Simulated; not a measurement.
**From PBE to G0W0: SnH5CN2Cl3 (CH(NH2)2SnCl3)**

How far does one-shot GW move the PBE gap of SnH5CN2Cl3 (CH(NH2)2SnCl3)?

Method: PBE, then G0W0 on it, plane waves, PAW.

The structure was built from a prototype and need not be the compound's stable phase.

## 1. The structure

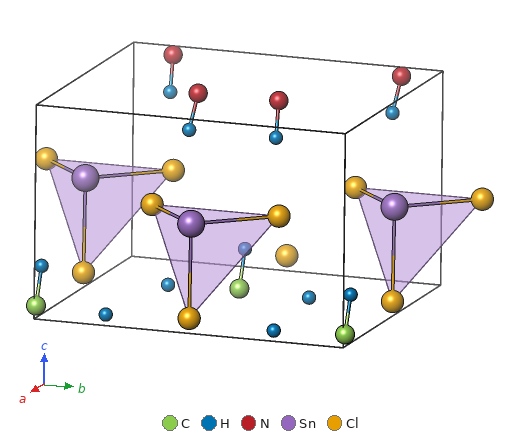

The cell as given, slightly off an axis (carbon green, hydrogen blue, nitrogen red, tin purple, chlorine orange). This picture shows the conventional cell, with its axes. Bonds to atoms that aren't drawn are left out. Some periodic images of atoms are drawn too.

Coordinates:

```cif
data_structure
_symmetry_space_group_name_H-M 'Cm'
_symmetry_Int_Tables_number 8
_cell_length_a 7.3727
_cell_length_b 8.9010
_cell_length_c 5.9030
_cell_angle_alpha 90.000
_cell_angle_beta 91.659
_cell_angle_gamma 90.000
_cell_volume 387.21
loop_
_atom_site_label
_atom_site_type_symbol
_atom_site_symmetry_multiplicity
_atom_site_Wyckoff_symbol
_atom_site_fract_x
_atom_site_fract_y
_atom_site_fract_z
_atom_site_occupancy
C1 C 2 a 0.48087 0.50000 0.05683 1
H1 H 2 a 0.42639 0.50000 0.22641 1
N1 N 4 b 0.01146 0.86973 0.96130 1
H2 H 4 b 0.98899 0.77200 0.04644 1
H3 H 4 b 0.06929 0.86007 0.80569 1
Sn1 Sn 2 a 0.98562 0.50000 0.50784 1
Cl1 Cl 4 b 0.73488 0.70531 0.49761 1
Cl2 Cl 2 a 0.99633 0.50000 0.06898 1
```

The structure was relaxed with PBE-D3(BJ). The runs that relaxed it are not among those shown. The default PAW set here is soft_2. Its files were made with PBE.

## 2. The PBE band structure

Levels along a band path and on the mesh show where this functional puts the band edges.

This step: DFT, PBE, plane waves, PAW.

File input.yaml:

```yaml
crystal:
  lattice:
    - [5.7534106094, 0.0565224382, 0.5406424778]
    - [0.0565224382, 5.90242698, -0.0568665485]
    - [0.5406424778, -0.0568665485, 5.7531585966]
  atoms:
    - { symbol: C, position: [-0.0191334501, 0.9431655685, 0.0184933553] }
    - { symbol: H, position: [-0.0739214706, 0.7735878585, 0.0726635793] }
    - { symbol: "N", position: [0.8811961059, 0.0386980002, 0.8576262367] }
    - { symbol: "N", position: [0.1416099037, 0.0379622342, 0.1189826655] }
    - { symbol: H, position: [0.7609904345, 0.9535642949, -0.2176228289] }
    - { symbol: H, position: [0.2163219181, 0.9521680437, 0.2390893465] }
    - { symbol: H, position: [0.9293553354, 0.1943144251, 0.7901437977] }
    - { symbol: H, position: [0.2096843313, 0.1934640174, 1.071221361] }
    - { symbol: Sn, position: [0.4858416495, 0.492158811, 0.5139655596] }
    - { symbol: Cl, position: [0.4401893673, 0.5023865847, -0.0302046197] }
    - { symbol: Cl, position: [0.4967408958, -0.068976636, 0.5034459874] }
    - { symbol: Cl, position: [0.0299730751, 0.5030263699, 0.5592068357] }
kpoints:
  mp_grid: { grid: [4, 4, 4] }
  band_path:
    path:
      - [[0.0, 0.0, 0.0], [0.5, 0.0, 0.0], [0.5, 0.5, 0.0], [0.0, 0.0, 0.0], [0.5, 0.5, 0.5], [0.5, 0.0, 0.0]]
      - [[0.5, 0.5, 0.0], [0.5, 0.5, 0.5]]
    npoints: 10
hamiltonian:
  xc: pbe
scf:
  occupations: { method: fermi_dirac, width: 0.02 }
  n_extra_bands: 8
output:
  eigenvalues: true
  write_density: true
  write_potential: true
  elf: true
  volumetric_format: npy
```

Run with:

```console
$ dft run input.yaml --threads 3 --pin off --max-ram 92160MiB --backend cuda --events-out ev --progress --plain --runs-dir out --devices 1 --max-vram 13GiB  # rebuilt from the run's record
```

Numbers of over 12 decimals in the logs are rounded to 6 here.

Output:

```text
scf.n_extra_bands = 8 over 27 filled bands (N_el = 54.0): the run solves 35 bands
GPUs: using 1 of 1 available (devices: 1).
Engine: dft, x86_64-unknown-linux-gnu
Pseudopotentials: kind: paw
Pseudopotential: C, paw, valence charge 4, recommended cutoff 420 eV (normal), C.paw
Pseudopotential: H, paw, valence charge 1, recommended cutoff 420 eV (normal), H.paw
Pseudopotential: N, paw, valence charge 5, recommended cutoff 420 eV (normal), N.paw
Pseudopotential: Sn, paw, valence charge 14, recommended cutoff 420 eV (normal), Sn.paw
Pseudopotential: Cl, paw, valence charge 7, recommended cutoff 420 eV (normal), Cl.paw
Functional definition: PBE
  parameter kappa = 0.804
  parameter beta = 0.066725
  exchange = pbe_x(kappa = kappa, mu = beta*pi^2/3)
  correlation = pbe_c(beta = beta)
device memory: the entry about to start is reckoned to put 3.4 GiB on a device that reports 59.5 GiB free (of which the cap on the GPU budget leaves the run 13.0 GiB)
GPU FFT provider: cuFFT
GPU libraries: cuBLAS 13.8.2, cuFFT 12.4.0, cuSOLVER 12.3.4
Crystal: 12 atoms, lattice volume = 193.606 Å³
Basis set: ecut = 420 eV, 3787 PW (Γ)
Bands: 35, of which v1, the nominal top of the filled ones, is band 27 counted from 1 (26 counted from 0)
Symmetry: 1 space group operations
Space group: P1 (ITA 1), of the structure as read, at distance tolerance 5.8e-5 Å
k-points: 36 of 64 (time reversal used)
Non-local potential: C, projectors of the file, l = 0: 2, l = 1: 2, l = 2: 1
Non-local potential: H, projectors of the file, l = 0: 2, l = 1: 1
Non-local potential: N, projectors of the file, l = 0: 2, l = 1: 2, l = 2: 1
Non-local potential: Sn, projectors of the file, l = 0: 2, l = 1: 2, l = 2: 2, l = 3: 2
Non-local potential: Cl, projectors of the file, l = 0: 2, l = 1: 2, l = 2: 2
PAW form: soft (Blöchl's): semilocal exchange-correlation on the pseudo side does not see the compensation charge
PAW one-centre angular grid: C, 110 points (default); XC on 64 Gauss nodes
PAW one-centre angular grid: H, 110 points (default); XC on 64 Gauss nodes
PAW one-centre angular grid: N, 110 points (default); XC on 64 Gauss nodes
PAW one-centre angular grid: Sn, 590 points (default); XC on 64 Gauss nodes
PAW one-centre angular grid: Cl, 110 points (default); XC on 64 Gauss nodes
Initial density: superposition of atomic densities (neutral atoms: chi_scale 0, normalization atom), corrected by the library's trained network
Initial wavefunctions: pseudopotential atomic-orbital guess
GPU buffer pool allocated for 64000 grid points (all kernels)
GPU transforms: local potential and band sums: pruned to the plane-wave sphere, on 40×40×40
Functional: x = pbe(κ = 0.804, μ = 0.219515), c = pbe(β = 0.066725)
SCF iter   1: F=—  HF=-10367.778388 eV  |F-HF|=—  |Δ(HF+E_count)|=         —  Δρ=3.29e-3  dr2=3.51e-2  ethr=1.77e-3  ⟨swp⟩=8.3  Hψ=6546  notcnv=0  defer=2
preconditioner: auto → Resta (q_TF=auto, 2.205 Å⁻¹)  ε∞=3.1  [insulator: Δε(μ)=2.381 eV  Ē_g=11.868 eV  σ=0.020 eV  W_gap=1.00  n_scr=28 (ndim 8)  ℏωp=17.3 eV  f_vac=0.098  D(μ)=0.00/eV (n_scr^D=0)  ε∞_Penn≈3.1]
SCF iter   2: F=—  HF=-10367.768584 eV  |F-HF|=—  |Δ(HF+E_count)|=   9.80e-3  Δρ=1.52e-3  dr2=8.98e-3  ethr=6.49e-5  ⟨swp⟩=2.5  Hψ=2246  notcnv=0  defer=120
SCF iter   3: F=—  HF=-10367.765638 eV  |F-HF|=—  |Δ(HF+E_count)|=   2.95e-3  Δρ=6.12e-4  dr2=1.36e-3  ethr=1.66e-5  ⟨swp⟩=2.1  Hψ=1926  notcnv=0  defer=120
SCF iter   4: F=—  HF=-10367.765361 eV  |F-HF|=—  |Δ(HF+E_count)|=   2.78e-4  Δρ=3.18e-4  dr2=2.13e-4  ethr=2.51e-6  ⟨swp⟩=2.0  Hψ=2046  notcnv=0  defer=120
SCF iter   5: F=—  HF=-10367.765356 eV  |F-HF|=—  |Δ(HF+E_count)|=   4.97e-6  Δρ=9.11e-5  dr2=1.65e-5  ethr=3.95e-7  ⟨swp⟩=2.1  Hψ=1833  notcnv=0  defer=120
SCF iter   6: F=—  HF=-10367.765363 eV  |F-HF|=—  |Δ(HF+E_count)|=   7.56e-6  Δρ=1.88e-5  dr2=8.13e-7  ethr=3.06e-8  ⟨swp⟩=2.0  Hψ=1722  notcnv=0  defer=120
SCF iter   7: F=—  HF=-10367.765364 eV  |F-HF|=—  |Δ(HF+E_count)|=   1.08e-6  Δρ=9.05e-6  dr2=1.70e-7  ethr=1.85e-10  ⟨swp⟩=10.6  Hψ=5267  notcnv=0
SCF iter   8: F=-10367.765364 eV  HF=-10367.765364 eV  |F-HF|=3.00e-8  |Δ(HF+E_count)|=   5.18e-8  Δρ=5.22e-6  dr2=5.28e-8  ethr=1.85e-10  ⟨swp⟩=4.0  Hψ=3230  notcnv=0
SCF 1 converged in 8 iterations: F = -10367.765364 eV  dr2 = 5.28e-8
  greatest PAW one-centre occupation: 0.993 electrons in one spin orbital (limit 2), on the Sn atom at site 8 (counted from 0), in its partial waves of l = 2
device memory: the entry about to start is reckoned to put 2.3 GiB on a device that reports 62.4 GiB free (of which the cap on the GPU budget leaves the run 13.0 GiB)
NSCF: frozen V_eff on 62 k-points
SCF converged after 8 iterations
Free energy (F): -10367.765364 eV
Harris-Foulkes:  -10367.765364 eV  (|F-HF|=3.00e-8)
Internal energy: -10367.765364 eV  (E = F + TS)
E sigma→0 (E₀):  -10367.765364 eV
Fermi energy:    3.415329 eV
--- Per-component energies (eV) ---
  E_band       = -410.342358
  E_kinetic    = 1090.006042
  E_local      = -3277.515486  (includes V_loc(G=0)·N_el)
  E_nonlocal   = 180.481506
  E_hartree    = 1357.061073
  E_xc         = -914.340340
  E_vxc        = -727.795433  (∫ρ·V_xc dr)
  E_paw        = -6468.562501  (= ΣΔE_a)
  E_vpaw       = -389.635543  (= ΣTr[D̂ρ^β])
  E_aug_tail   = -0.005901  (compensation charges beyond the density's cutoff)
  E_ewald      = -2334.889756
  E_smearing   = -0.000000  (= −TS)
  E_closure    = -0.000000  (closes the sum)
  Σ components = -10367.765364   (vs F -10367.765364, Δ=0.00e0)
--- Band table (eV; the first three rows and the last of 36) ---
  k-point 0: bands = [... 23 lower, 0.0886, 0.1676, 0.2011, 0.6091, 5.6107, 6.7033, 7.3982, 7.7759, ... 4 higher]
  k-point 1: bands = [... 23 lower, 0.0609, 0.1774, 0.2858, 0.7394, 5.6037, 6.3228, 7.1573, 7.4650, ... 4 higher]
  k-point 2: bands = [... 23 lower, 0.0861, 0.2000, 0.3697, 1.0746, 5.3397, 5.5913, 7.1360, 7.5074, ... 4 higher]
  k-point 35: bands = [... 23 lower, 0.2964, 0.4013, 0.4835, 2.2398, 4.5909, 4.8205, 5.1614, 5.5900, ... 4 higher]
```

Run time: 9.9 s. Hardware: 1 × NVIDIA H100 80GB HBM3 (shared by 6 runs) with 3 threads of AMD EPYC 7R13 (Zen 3), shared host; peak memory 1 GiB; 9.1 s of CPU time.

In the SCF lines HF is the Harris–Foulkes energy and dr2 the Hartree energy of the density residual, in eV; the loop may stop once dr2 is under the threshold and the program's other checks hold. Hψ counts applications of the Hamiltonian.

Numbers from this step:

```
filled bands         : 27
gap                  : 2.351 eV
valence top at       : R
conduction bottom at : R
least direct gap     : 2.351 eV
```

Over mesh and path the gap is 2.351 eV, direct, at k = (0.500, 0.500, 0.500).

The electronic bands at the labelled points (eV, zero at the top of the highest nominally filled band):

```
    point  band 24  band 25  band 26  band 27  band 28  band 29  band 30  band 31
        Γ    -2.15    -2.07    -2.04    -1.63     3.37     4.46     5.16     5.54
        X    -2.15    -2.04    -1.87    -1.16     3.10     3.35     4.90     5.27
        M    -2.18    -1.94    -1.78    -0.44     2.73     2.85     3.39     4.79
        Γ    -2.15    -2.07    -2.04    -1.63     3.37     4.46     5.16     5.54
        R    -1.94    -1.84    -1.76     0.00     2.35     2.58     2.92     3.35
        X    -2.15    -2.04    -1.87    -1.16     3.10     3.35     4.90     5.27
jump to M    -2.18    -1.94    -1.78    -0.44     2.73     2.85     3.39     4.79
        R    -1.94    -1.84    -1.76     0.00     2.35     2.58     2.92     3.35
```

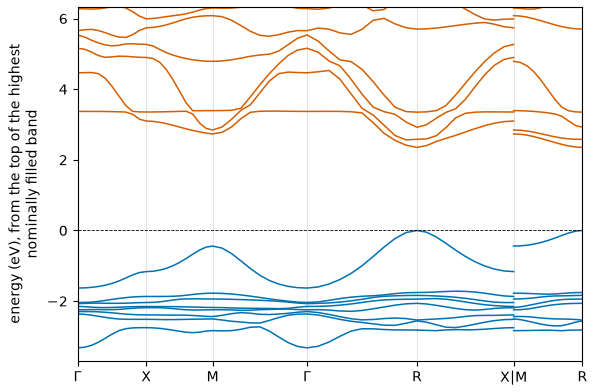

Electronic bands along the path; lines of filled and empty bands in two colours.

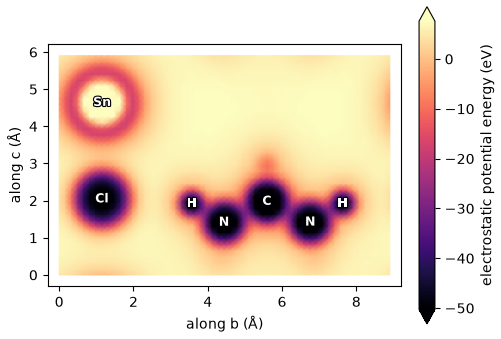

Electrostatic potential energy in the bc plane of the conventional cell at fractional x = 0.486, with atoms of C and N and H and Sn and Cl within 0.2 Å of it. With pseudopotentials it is smooth inside the atoms' cores, unlike the true potential. The map starts off the cell's origin, so that atoms lie inside it.

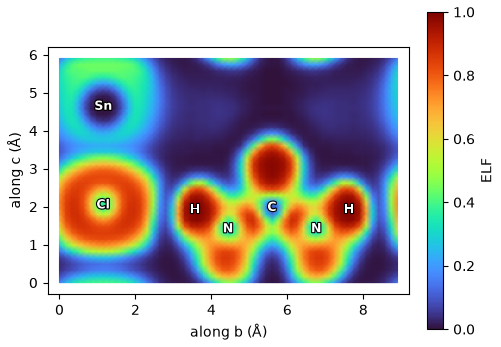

ELF in the bc plane of the conventional cell at fractional x = 0.486, with atoms of C and N and H and Sn and Cl within 0.2 Å of it. It is the smooth field of the valence electrons, not physical close to the nuclei. The map starts off the cell's origin, so that atoms lie inside it.

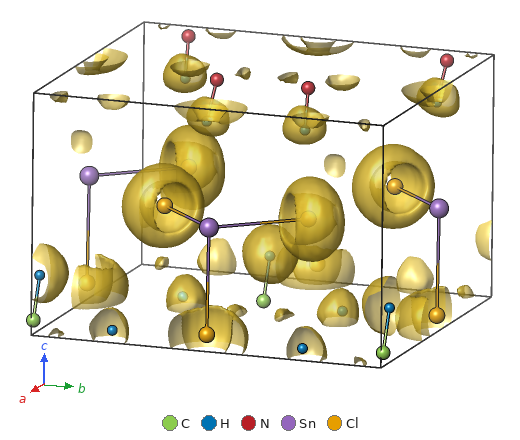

Surface of ELF = 0.85. Bonds to atoms that aren't drawn are left out.

(Continued in part 2 of 2.)

[Paths, hosts, dates, memory and timing lines, banners, echoed tables and standing remarks are left out of the program output.]

[Logs are printed without paths, hosts, clocks, repeated set-up lines and the standing remarks that a program may print on its own settings, such as how far it seeks lower states.]

[Runs of the session that timed out or met a known fault of the program may be left out.]

[Cells called generated may have been cut or substituted from an entry of the Crystallography Open Database or the Materials Project.]

[Hosts, paths, dates, database ids (printed as entryN), source tags and the programs' standing remarks are cut or masked in the printed files.]

[Where an RPA ε∞ is given, it is that of the G0W0 mesh and is not shown converged in it. Names of k-points follow the symmetry that the program found, which can be lower than the space group named. Band edges on a path are those of the sampled points; other points can move an edge, and change direct to indirect where valleys lie close.]

[Hybrid gaps are those of their k-mesh and are not shown converged in it.]
